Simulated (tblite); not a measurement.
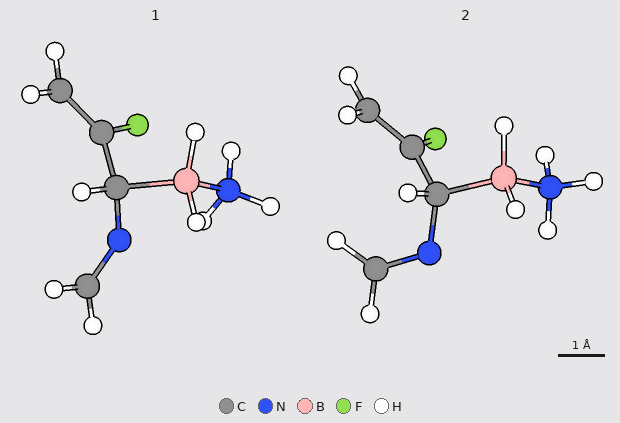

Two geometries of C4H10BFN2, drawn at one scale. One is the start of a relaxation, the other its converged end. A ball-and-stick model, seen face on.

Theory: GFN2-xTB geometry optimisation, gas phase (tblite). 

Q: Which one is relaxed?

A: Structure 1 is the relaxed one. Over 124 geometry steps the energy falls by 0.765 eV. An H atom moves most after the best rigid fit: 1.54 Å. By element the largest moves are H 1.54 Å, C 0.64 Å, N 0.46 Å, F 0.43 Å, B 0.20 Å. Some distances before and after: B–N 1.516 → 1.620 Å, B–C 1.578 → 1.676 Å, H–N 1.060 → 1.015 Å, C–H 1.105 → 1.072 Å. Among the angles between lasting bonds that change: C–B–N 112.7° → 101.2°, B–N–H 111.7° → 101.2°, N–C–B 115.4° → 105.0°. Groups turn about C–N by about 65°.

The GFN2-xTB geometry optimisation behind this (18 atoms in its input) needed 1.3 s of wall time on one thread of Arm Neoverse N1, with a peak memory of 0.18 GiB. The host was shared, so the time is rough.
